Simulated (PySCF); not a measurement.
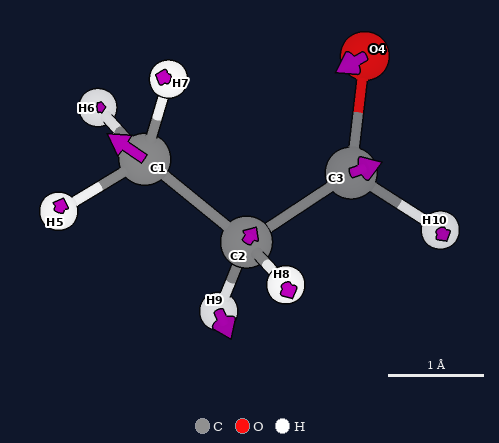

This is a relaxation of C₃H₆O. The starting structure is drawn; purple arrows show the displacements, 5 times their true length. The two geometries are superimposed by the best rigid fit.

Style: ball-and-stick. Shown from a free direction.

The start comes from MMFF94s. Its atoms were then displaced at random by about 0.03 Å.

The calculation used PBE0-D3(BJ)/def2-SVP geometry optimisation, gas phase in PySCF. 

> What did the optimiser do to the structure, and how much energy did it gain?

The energy falls by 87.5 kJ/mol in 6 geometry steps. C1 moves most after the best rigid fit: 0.099 Å. By element the largest moves are C 0.099 Å, O 0.082 Å, H 0.075 Å. Some distances before and after: C1–C2 1.418 → 1.515 Å, C3–O4 1.284 → 1.202 Å, C2–H9 1.026 → 1.106 Å, C1–H6 1.165 → 1.099 Å. Among the angles between lasting bonds that change: O4–C3–H10 110.8° → 120.6°, C2–C3–O4 132.3° → 124.7°, H5–C1–H6 101.3° → 108.4°. The run took 21 s on 1 thread of Arm Neoverse N1, with other jobs on the host.
